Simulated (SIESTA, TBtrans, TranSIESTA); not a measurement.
**2 layers of 2H-WTe2 between Y(111) leads, the lead typed as fcc: electron transport**

Aim: how much does the transmission of 2 layers of 2H-WTe2 between Y(111) leads, the lead typed as fcc hang on the level of theory, and what does each level cost? The current runs along the third cell vector; the first and last atoms are layers of the leads.

Calculated with SIESTA 5.4.2, TranSIESTA 5.4.2 and TBtrans 5.4.2; PBE, numerical atomic orbitals (DZP), PseudoDojo norm-conserving files converted to PSML; other levels are named step by step, in the first sound run; inputs show where later runs differ.

**1. Starting point**

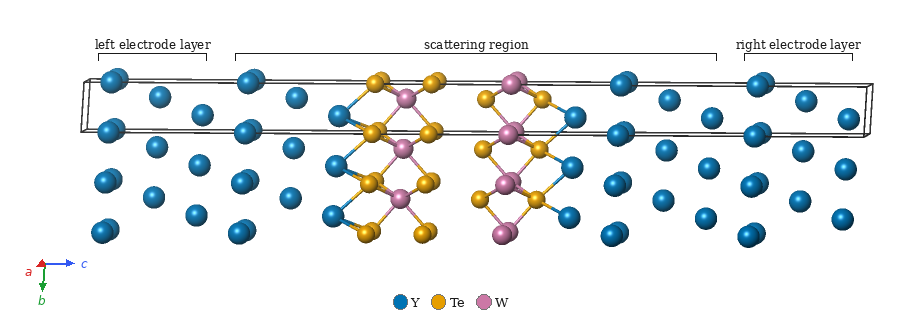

Start, viewed from the side, with the c axis across the page; yttrium blue, tellurium orange, tungsten pink. 1×3×1 cells are drawn. Bonds to atoms that aren't drawn are left out. Some periodic images of atoms are drawn too.

The cell holds 19 atoms: 13 Y, 4 Te and 2 W. Cell: a = 3.578 Å, b = 3.578 Å, c = 50.197 Å, α = 90.0°, β = 90.0°, γ = 60.0°. Regions: left electrode layer, 3 atoms (3 Y); scattering region, 13 atoms (7 Y, 4 Te and 2 W); right electrode layer, 3 atoms (3 Y). The structure's axis is c.

Coordinates:

```xyz
19
Lattice="3.5780 0.0000 0.0000 1.7890 3.0986 0.0000 0.0000 0.0000 50.1967" Properties=species:S:1:pos:R:3 pbc="T T T"
Y     0.0000    0.0000    1.4607
Y     1.7890    1.0329    4.3821
Y     3.5780    2.0657    7.3035
Y     0.0000    0.0000   10.2249
Y     1.7890    1.0329   13.1463
Y     3.5780    2.0657   16.0677
Te    0.0000    0.0000   18.3677
W     1.7890    1.0329   20.1777
Te    0.0000    0.0000   21.9877
Te    1.7890    1.0329   25.2877
W     0.0000    0.0000   27.0977
Te    1.7890    1.0329   28.9077
Y     3.5780    2.0657   31.2077
Y     0.0000    0.0000   34.1291
Y     1.7890    1.0329   37.0504
Y     3.5780    2.0657   39.9718
Y     0.0000    0.0000   42.8932
Y     1.7890    1.0329   45.8146
Y     3.5780    2.0657   48.7360
```

**2. The electrode**

First the electrode alone: a periodic run of one principal layer, saved for the self-energies. Its Fermi level is the reference for all that follows.

The input, ELEC.fdf:

```
SystemLabel ELEC
NumberOfAtoms 3
NumberOfSpecies 3
%block ChemicalSpeciesLabel
  1 39 Y
  2 52 Te
  3 74 W
%endblock ChemicalSpeciesLabel
LatticeConstant 1.0 Ang
%block LatticeVectors
  3.577960 0.000000 0.000000
  1.788980 3.098605 0.000000
  0.000000 0.000000 8.764177
%endblock LatticeVectors
AtomicCoordinatesFormat Ang
%block AtomicCoordinatesAndAtomicSpecies
  0.000000 0.000000 1.460696 1
  1.788980 1.032868 4.382089 1
  3.577960 2.065736 7.303481 1
%endblock AtomicCoordinatesAndAtomicSpecies
XC.Functional GGA
XC.Authors PBE
PAO.BasisSize DZP
PAO.EnergyShift 0.01 Ry
PAO.SplitNorm 0.15
Mesh.Cutoff 300 Ry
ElectronicTemperature 300 K
Spin non-polarized
MaxSCFIterations 200
SCF.MustConverge true
SCF.DM.Tolerance 0.0001
SCF.H.Tolerance 0.001 eV
SCF.Mixer.Method Pulay
SCF.Mixer.Weight 0.05
SCF.Mixer.History 10
WriteMullikenPop 1
%block kgrid.MonkhorstPack
  8 0 0 0.0
  0 8 0 0.0
  0 0 12 0.0
%endblock kgrid.MonkhorstPack
Diag.ParallelOverK true
TS.HS.Save true
TS.DE.Save true
```

Launch:

```console
OMP_NUM_THREADS=1 mpirun -n 2 siesta ELEC.fdf > dzp.lead.out
```

Log:

```text
[set-up: chosen lines alone; mixer, timer, moment and ruler lines and repeats of a warning are left out throughout]
                           *  WELCOME TO SIESTA  *
reinit: Reading from file ELEC.fdf
reinit: System Label: ELEC
Semicore shell(s) with  8 electrons included in the valence for Y
Semicore shell(s) with 10 electrons included in the valence for Te
Semicore shell(s) with  8 electrons included in the valence for W
%block PAO.Basis                 # Define Basis set
# WARNING: This information might be incomplete!
Y                     5                    # Species label, number of l-shells
 n=4   0   1                         # n, l, Nzeta
   3.326
   1.000
 n=5   0   2                         # n, l, Nzeta
   8.245      6.267
   1.000      1.000
 n=4   1   1                         # n, l, Nzeta
   3.843
   1.000
 n=5   1   1                         # n, l, Nzeta
   8.245
   1.000
 n=4   2   2                         # n, l, Nzeta
   6.982      4.972
   1.000      1.000
Te                    4                    # Species label, number of l-shells
 n=5   0   2                         # n, l, Nzeta
   5.007      3.586
   1.000      1.000
 n=5   1   2                         # n, l, Nzeta
   6.342      4.603
   1.000      1.000
 n=4   2   1                         # n, l, Nzeta
   2.914
   1.000
 n=5   2   1                         # n, l, Nzeta
   6.342
   1.000
W                     5                    # Species label, number of l-shells
 n=5   0   1                         # n, l, Nzeta
   2.777
   1.000
 n=6   0   2                         # n, l, Nzeta
   6.681      4.937
   1.000      1.000
 n=5   1   1                         # n, l, Nzeta
   3.293
   1.000
 n=6   1   1                         # n, l, Nzeta
   6.681
   1.000
 n=5   2   2                         # n, l, Nzeta
   5.647      3.913
   1.000      1.000
%endblock PAO.Basis
siesta: System type = bulk
initatomlists: Number of atoms, orbitals, and projectors:      3    57    54
redata: Spin configuration                          = none
redata: Mesh Cutoff                                 =   300.0000 Ry
redata: Max. number of SCF Iter                     =      200
Total number of electrons:    33.000000
siesta: k-grid: Number of k-points = 424
Attempting to read DM from file... Failed...
InitMesh: MESH = 36 x 36 x 96 = 124416
InitMesh: Mesh cutoff (required, used) =   300.000   331.606 Ry
[...]
iscf     Eharris(eV)        E_KS(eV)     FreeEng(eV)     dDmax    Ef(eV) dHmax(eV)
   scf:    1    -3318.984672    -3328.215869    -3328.225217  1.662959 -4.197975  2.511308
   scf:    2    -3328.334487    -3328.275547    -3328.284932  0.012776 -4.219325  2.326574
   scf:    3    -3328.880345    -3328.637178    -3328.646838  0.152085 -4.497588  0.008614
   scf:    4    -3328.637202    -3328.637191    -3328.646849  0.000360 -4.496712  0.005031
   scf:    5    -3328.637293    -3328.637243    -3328.646915  0.002054 -4.496918  0.000685
   scf:    6    -3328.637243    -3328.637243    -3328.646915  0.000008 -4.496938  0.000598
SCF Convergence by DM+H criterion
max |DM_out - DM_in|         :     0.0000077715
max |H_out - H_in|      (eV) :     0.0005978076
SCF cycle converged after 6 iterations
[...]
siesta: E_KS(eV) =            -3328.6372
[...]
Max    0.000002    constrained
[...]
siesta: Final energy (eV):
siesta:  Band Struct. =    -824.357268
siesta:       Kinetic =     939.760973
siesta:       Hartree =     529.917623
siesta:         Edftu =       0.000000
siesta:       Eso     =       0.000000
siesta:    Ext. field =       0.000000
siesta:         Exch. =    -597.145300
siesta:         Corr. =     -50.477574
siesta:     Bulk bias =       0.000000
siesta:   Exch.-corr. =    -647.622875
siesta:  Ion-electron =   -2252.512460
siesta:       Ion-ion =   -1898.180503
siesta:       Ekinion =       0.000000
siesta: D3 dispersion =       0.000000
siesta:         Total =   -3328.637243
siesta:         Fermi =      -4.496938
[...]
WARNING: BASIS_ENTHALPY and BASIS_HARRIS_ENTHALPY files are deprecated. They will be removed in future releases.
[...]
Mulliken Atomic Populations:
Atom #   charge [q] valence [e]  Species
     1     0.000000   11.000000  Y
     2    -0.000000   11.000000  Y
     3    -0.000000   11.000000  Y
--------------------
 Total     0.000000
[...]
Job completed
Job completed
```

Wall time 16 s (2 MPI ranks of Arm Neoverse V1, shared host); peak memory 0.45 GiB.

Numbers from this step:

| Property | Result |
| --- | --- |
| free energy | -3328.6469 eV |
| Fermi energy | -4.497 eV |
| orbitals | 57 |
| largest coupling past the next principal layer | 0 eV |

SIESTA lists orbital radii in bohr. The longest on the lead's atoms, 8.24 bohr, is 4.36 Å, so two such orbitals overlap up to 8.73 Å; the nearest atoms of layers two apart are 11.87 Å apart. The projectors of the pseudopotentials let the Hamiltonian reach a little farther than the overlap.

A principal layer may touch only the next one. The stored Hamiltonian has no element past the next layer.

**3. The junction at zero bias, case PBE, DZP**

This step: PBE, numerical atomic orbitals (DZP), PseudoDojo norm-conserving files converted to PSML; open system by non-equilibrium Green functions (TranSIESTA 5.4.2).

The scattering region is made self-consistent with the leads attached; the density comes from a contour in the complex plane, and the charge is free to flow in or out.

The input, DEV.fdf:

```
SystemLabel DEV
NumberOfAtoms 19
NumberOfSpecies 3
%block ChemicalSpeciesLabel
  1 39 Y
  2 52 Te
  3 74 W
%endblock ChemicalSpeciesLabel
LatticeConstant 1.0 Ang
%block LatticeVectors
  3.577960 0.000000 0.000000
  1.788980 3.098605 0.000000
  0.000000 0.000000 50.196708
%endblock LatticeVectors
AtomicCoordinatesFormat Ang
%block AtomicCoordinatesAndAtomicSpecies
  0.000000 0.000000 1.460696 1
  1.788980 1.032868 4.382089 1
  3.577960 2.065736 7.303481 1
  0.000000 0.000000 10.224873 1
  1.788980 1.032868 13.146266 1
  3.577960 2.065736 16.067658 1
  0.000000 0.000000 18.367658 2
  1.788980 1.032868 20.177658 3
  0.000000 0.000000 21.987658 2
  1.788980 1.032868 25.287658 2
  0.000000 0.000000 27.097658 3
  1.788980 1.032868 28.907658 2
  3.577960 2.065736 31.207658 1
  0.000000 0.000000 34.129050 1
  1.788980 1.032868 37.050443 1
  3.577960 2.065736 39.971835 1
  0.000000 0.000000 42.893227 1
  1.788980 1.032868 45.814620 1
  3.577960 2.065736 48.736012 1
%endblock AtomicCoordinatesAndAtomicSpecies
XC.Functional GGA
XC.Authors PBE
PAO.BasisSize DZP
PAO.EnergyShift 0.01 Ry
PAO.SplitNorm 0.15
Mesh.Cutoff 300 Ry
ElectronicTemperature 300 K
Spin non-polarized
MaxSCFIterations 200
SCF.MustConverge true
SCF.DM.Tolerance 0.002
SCF.H.Tolerance 0.03 eV
TS.SCF.DM.Tolerance 0.0001
TS.SCF.H.Tolerance 2.205e-04 Ry
SCF.Mixer.Method Pulay
SCF.Mixer.Weight 0.05
SCF.Mixer.History 10
WriteMullikenPop 1
%block kgrid.MonkhorstPack
  8 0 0 0.0
  0 8 0 0.0
  0 0 2 0.0
%endblock kgrid.MonkhorstPack
%block TS.Elecs
  Left
  Right
%endblock TS.Elecs
%block TS.Elec.Left
  HS ELEC.TSHS
  DM-init bulk
  chemical-potential Left
  semi-inf-direction -A3
  electrode-position 1
  bulk true
  Eta 0.0001 eV
  Out-of-core true
  tbt.Out-of-core false
%endblock TS.Elec.Left
%block TS.Elec.Right
  HS ELEC.TSHS
  DM-init bulk
  chemical-potential Right
  semi-inf-direction +A3
  electrode-position end -1
  bulk true
  Eta 0.0001 eV
  Out-of-core true
  tbt.Out-of-core false
%endblock TS.Elec.Right
%block TS.ChemPots
  Left
  Right
%endblock TS.ChemPots
%block TS.ChemPot.Left
  mu V/2
  contour.eq
    begin
      C-Left
      T-Left
    end
%endblock TS.ChemPot.Left
%block TS.Contour.C-Left
  part circle
  from -100.0 eV + V/2 to -10 kT + V/2
  points 40
  method g-legendre
%endblock TS.Contour.C-Left
%block TS.Contour.T-Left
  part tail
  from prev to inf
  points 10
  method g-fermi
%endblock TS.Contour.T-Left
%block TS.ChemPot.Right
  mu -V/2
  contour.eq
    begin
      C-Right
      T-Right
    end
%endblock TS.ChemPot.Right
%block TS.Contour.C-Right
  part circle
  from -100.0 eV - V/2 to -10 kT - V/2
  points 40
  method g-legendre
%endblock TS.Contour.C-Right
%block TS.Contour.T-Right
  part tail
  from prev to inf
  points 10
  method g-fermi
%endblock TS.Contour.T-Right
TS.Elecs.Neglect.Principal true
TS.Contours.Eq.Pole 2.5 eV
%block TS.Contours.nEq
  neq
%endblock TS.Contours.nEq
%block TS.Contour.nEq.neq
  part line
  from -|V|/2 - 5 kT to |V|/2 + 5 kT
  delta 0.02 eV
  method mid-rule
%endblock TS.Contour.nEq.neq
Diag.ParallelOverK true
SaveElectrostaticPotential true
DM.UseSaveDM true
SolutionMethod transiesta
TS.Voltage 0 eV
TS.SCF.dQ.Converge false
TS.Contours.nEq.Eta 0.005 eV
```

Launch:

```console
OMP_NUM_THREADS=1 mpirun -n 2 siesta DEV.fdf > dzp.scf0.out
```

Log:

```text
[set-up: chosen lines alone; mixer, timer, moment and ruler lines and repeats of a warning are left out throughout]
                           *  WELCOME TO SIESTA  *
reinit: Reading from file DEV.fdf
reinit: System Label: DEV
Semicore shell(s) with  8 electrons included in the valence for Y
Semicore shell(s) with 10 electrons included in the valence for Te
Semicore shell(s) with  8 electrons included in the valence for W
# WARNING: This information might be incomplete!
siesta: System type = bulk
initatomlists: Number of atoms, orbitals, and projectors:     19   357   370
redata: Spin configuration                          = none
redata: Mesh Cutoff                                 =   300.0000 Ry
redata: Max. number of SCF Iter                     =      200
Total number of electrons:   235.000000
siesta: k-grid: Number of k-points = 77
Electrode: Left has very few k-points in the semi-infinite direction, at least 20 is recommended.
ts: Voltage                                         =    0.0000 Volts
ts: Electronic temperature                          =  300.000000 K
ts: Solution method                                 =    BTD
ts:           >> Electrodes <<
ts: >> Left
ts:   Semi-infinite direction for electrode         = negative wrt. E3
ts:   Chemical shift                                =    0.000000 eV
ts:   Electronic temperature                        =  300.000000 K
ts:   Bulk H, S in electrode region                 =    T
ts: >> Right
ts:   Semi-infinite direction for electrode         = positive wrt. E3
ts:   Chemical shift                                =    0.000000 eV
ts:   Electronic temperature                        =  300.000000 K
ts:   Bulk H, S in electrode region                 =    T
ts:            >> Residual contour <<
ts:    Number of poles                              =   16
ts:          >> Equilibrium contour <<
 Left principal cell is perfect!
 Right principal cell is perfect!
Attempting to read DM, EDM from TSDE file... Failed...
Attempting to read DM from file... Failed...
transiesta: Initialization run using siesta
InitMesh: MESH = 36 x 36 x 540 = 699840
InitMesh: Mesh cutoff (required, used) =   300.000   319.845 Ry
[...]
iscf     Eharris(eV)        E_KS(eV)     FreeEng(eV)     dDmax    Ef(eV) dHmax(eV)
   scf:    1   -26150.307708   -28705.531445   -28705.575691  1.736858 -3.911606587.478517
   scf:    2   112213.419472    12719.276411    12719.252079  3.041927-22.409793**********
   scf:    3   -42516.517030   -27033.292519   -27033.358755  2.199042 -5.150759939.304841
   scf:    4   -23644.087856   -25462.080833   -25462.130298  0.206586 -5.816974**********
   scf:    5   -30192.779014   -29912.042870   -29912.089081  0.648117 -4.486146 67.471191
   scf:    6   -25633.525919   -28597.537775   -28597.576717  0.327798 -3.490141615.848801
   scf:    7   -28870.126893   -28736.478782   -28736.511134  0.047676 -3.626109583.467280
   scf:    8   -28795.642555   -28766.246314   -28766.278329  0.006822 -3.644135574.640336
   scf:    9   -30299.732492   -29840.937207   -29840.985160  0.219366 -4.273921183.653852
   scf:   10   -29770.794706   -29913.301755   -29913.348179  0.128210 -4.650604 82.848875
   scf:   11   -21698.711292   -27060.902019   -27060.966126  0.528697 -5.648290914.537060
   scf:   12   -15096.624079   -21791.629883   -21791.679702  0.535651 -6.327208**********
[... 40 further cycles ...]
ts-scf:   13   -32518.404450   -32518.767867   -32518.767867  0.006625 -4.946816  0.214960
ts-q:         D        E1        C1        E2        C2         dQ
ts-q:   168.133    32.133     0.870    32.133     0.865  0.199E-02
ts-scf:   14   -32518.917036   -32518.840217   -32518.840217  0.001394 -4.946816  0.110537
ts-q:   168.132    32.133     0.870    32.133     0.864 -0.142E-02
ts-scf:   15   -32518.741502   -32518.792764   -32518.792764  0.000529 -4.946816  0.073716
ts-q:   168.131    32.133     0.870    32.133     0.864 -0.153E-02
ts-scf:   16   -32518.784332   -32518.788601   -32518.788601  0.000144 -4.946816  0.068907
ts-q:   168.132    32.133     0.870    32.133     0.865  0.907E-04
ts-scf:   17   -32518.805016   -32518.796015   -32518.796015  0.000293 -4.946816  0.022061
ts-q:   168.132    32.133     0.870    32.133     0.865 -0.194E-03
ts-scf:   18   -32518.790259   -32518.793285   -32518.793285  0.000053 -4.946816  0.009342
ts-q:   168.131    32.133     0.870    32.133     0.865 -0.731E-03
ts-scf:   19   -32518.778938   -32518.786389   -32518.786389  0.000077 -4.946816  0.019286
ts-q:   168.131    32.133     0.870    32.133     0.865 -0.685E-03
ts-scf:   20   -32518.781057   -32518.783700   -32518.783700  0.000107 -4.946816  0.016963
ts-q:   168.131    32.133     0.870    32.133     0.865 -0.274E-03
ts-scf:   21   -32518.789922   -32518.786605   -32518.786605  0.000127 -4.946816  0.009683
ts-q:   168.131    32.133     0.870    32.133     0.865 -0.471E-03
ts-scf:   22   -32518.791383   -32518.789096   -32518.789096  0.000130 -4.946816  0.008603
ts-q:   168.131    32.133     0.870    32.133     0.865 -0.358E-03
ts-scf:   23   -32518.792279   -32518.790630   -32518.790630  0.000180 -4.946816  0.004910
ts-q:   168.131    32.133     0.870    32.133     0.865 -0.451E-03
ts-scf:   24   -32518.783673   -32518.787199   -32518.787199  0.000060 -4.946816  0.002621
SCF Convergence by DM+H criterion
max |DM_out - DM_in|         :     0.0000595921
max |H_out - H_in|      (eV) :     0.0026213581
     Q(TS) - Q(dev)          :    -0.0004506996
SCF cycle converged after 24 iterations
[...]
siesta: E_KS(eV) =           -29958.4888
[...]
Max    1.606713    constrained
[...]
Max    1.606713    constrained
[...]
transiesta: Charge distribution, target =    235.00000
Total charge                  [Q]  :    234.99955
Device                        [D]  :    168.13098
Left                          [E1] :    32.13344
Left                 / device [C1] :     0.86991
Right                         [E2] :    32.13344
Right                / device [C2] :     0.86522
Other                         [O]  :      0.86656
Excess charge                [dQ]  : -4.50700E-04
[...]
siesta: Final energy (eV):
siesta:  Band Struct. =   -6615.780766
siesta:       Kinetic =   11375.796236
siesta:       Hartree =   42465.214187
siesta:         Edftu =       0.000000
siesta:       Eso     =       0.000000
siesta:    Ext. field =       0.000000
siesta:         Exch. =   -5959.705128
siesta:         Corr. =    -433.021667
siesta:     Bulk bias =       0.000000
siesta:   Exch.-corr. =   -6392.726795
siesta:  Ion-electron =  -98179.955762
siesta:       Ion-ion =   20773.183331
siesta:       Ekinion =       0.000000
siesta: D3 dispersion =       0.000000
siesta:         Total =  -29958.488803
ts:         E-dN  =       0.000000
ts:     Band Stru =   -4947.651699
ts:       Kinetic =    9500.890559
ts:      Ion-elec =  -98865.348481
ts:         Total =  -32518.787199
siesta:         Fermi =      -4.946816
siesta: Atomic forces (eV/Ang):
siesta:      1   -0.000000   -0.000000    0.000245
siesta:      2   -0.000000   -0.000000    0.003014
siesta:      3   -0.000001    0.000002   -0.221361
siesta:      4    0.000001   -0.000002   -0.013562
siesta:      5   -0.000002   -0.000002    0.326435
siesta:      6    0.000027    0.000014   -1.604542
siesta:      7    0.000019    0.000011    0.249581
siesta:      8   -0.000097   -0.000051    0.505912
siesta:      9    0.000047    0.000025    0.447564
siesta:     10   -0.000049   -0.000024   -0.455316
siesta:     11    0.000098    0.000049   -0.506010
siesta:     12   -0.000019   -0.000005   -0.241003
siesta:     13   -0.000026   -0.000017    1.606713
siesta:     14   -0.000001   -0.000002   -0.326902
siesta:     15   -0.000000   -0.000000    0.043148
siesta:     16    0.000001   -0.000001    0.014507
siesta:     17    0.000000    0.000002    0.180373
siesta:     18   -0.000000   -0.000000   -0.006068
siesta:     19    0.000000    0.000000   -0.000400
siesta: ----------------------------------------
siesta:    Tot   -0.000000   -0.000003    0.002327
[...]
WARNING: BASIS_ENTHALPY and BASIS_HARRIS_ENTHALPY files are deprecated. They will be removed in future releases.
[...]
Mulliken Atomic Populations:
Atom #   charge [q] valence [e]  Species
     1     0.000000   11.000000  Y
     2    -0.000051   11.000051  Y
     3    -0.001625   11.001625  Y
     4    -0.003134   11.003134  Y
     5     0.013827   10.986173  Y
     6     0.019859   10.980141  Y
     7    -0.187754   16.187754  Te
     8     0.227571   13.772429  W
     9    -0.068482   16.068482  Te
    10    -0.068638   16.068638  Te
    11     0.227861   13.772139  W
    12    -0.188030   16.188030  Te
    13     0.019940   10.980060  Y
    14     0.013889   10.986111  Y
    15    -0.006627   11.006627  Y
    16     0.001172   10.998828  Y
    17     0.000665   10.999335  Y
    18     0.000008   10.999992  Y
    19    -0.000000   11.000000  Y
--------------------
 Total     0.000451
[...]
Job completed
Job completed
```

The job ended after 10 min (2 MPI ranks; peak memory 0.87 GiB).

Numbers from this step:

```
orbitals                         : 357
excess charge of the open region : -4.51e-4 e
```

The open region is not held to a fixed charge; it ends 4.5e-4 electron under neutrality, which is small. The largest force on an atom between the electrode layers and over 3 Å from them is 1.6 eV/Å, so this geometry lies well off its minimum at this level.

(Part 1 of 4 ends here.)

[Logs are printed without paths, hosts, clocks, repeated set-up lines and the standing remarks that a program may print on its own settings, such as how far it seeks lower states.]

[Hosts, paths, dates, database ids (printed as entryN), source tags and the programs' standing remarks are cut or masked in the printed files.]

[The hand estimate by Mott's formula is printed only where it lies within 25 % of the full integral.]
